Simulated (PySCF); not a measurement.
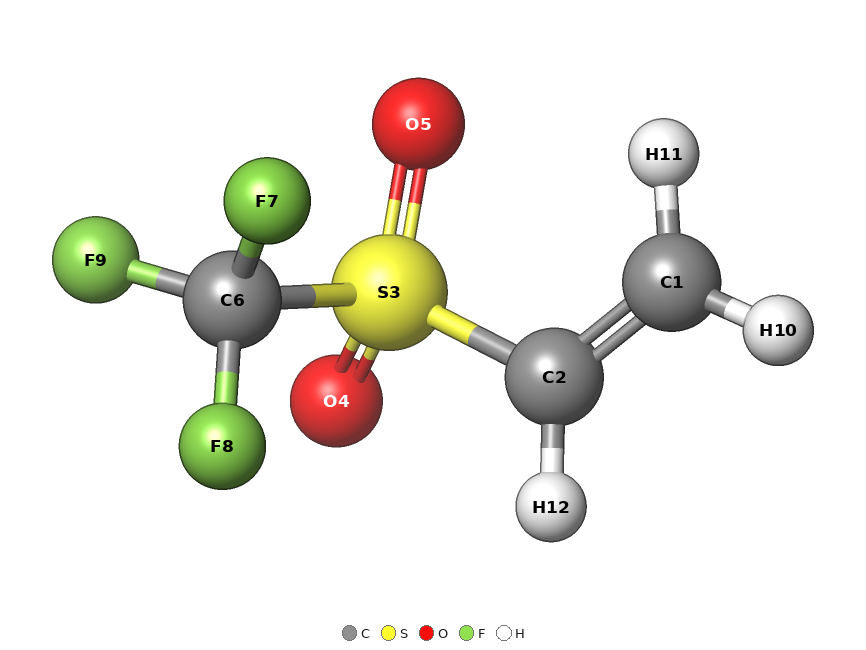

The computed structure is the end point of a PBE0-D3(BJ)/def2-SVP optimisation. No frequency run is at hand to confirm it as a minimum. Method: B3LYP/pcJ-1 indirect spin-spin coupling, non-relativistic, gas phase (PySCF 2.14.0). Isotopes: 13C, 19F, 1H, 17O, 33S.

Give the spin–spin coupling constants of these pairs, with the number of bonds between them: C6/F9, C6/F7, S3/F8, S3/F7, F7/F9, F7/F8, C2/F9, C2/F8, O4/F9, O4/F7, O5/F8, O5/F9.

| pair | bonds apart | J (Hz) |
| --- | --- | --- |
| C6, F9 | 1 | −407.4 |
| C6, F7 | 1 | −409.3 |
| S3, F8 | 2 | 17.3 |
| S3, F7 | 2 | 18.0 |
| F7, F9 | 2 | 14.6 |
| F7, F8 | 2 | 10.8 |
| C2, F9 | 3 | 2.3 |
| C2, F8 | 3 | −1.0 |
| O4, F9 | 3 | −1.1 |
| O4, F7 | 3 | −4.4 |
| O5, F8 | 3 | −4.1 |
| O5, F9 | 3 | −0.6 |

Density functionals are unreliable for couplings to fluorine, so those rows may be far off.

The B3LYP/pcJ-1 indirect spin-spin coupling run behind this (12 atoms in its input) needed 64 s on one thread (processor not recorded).
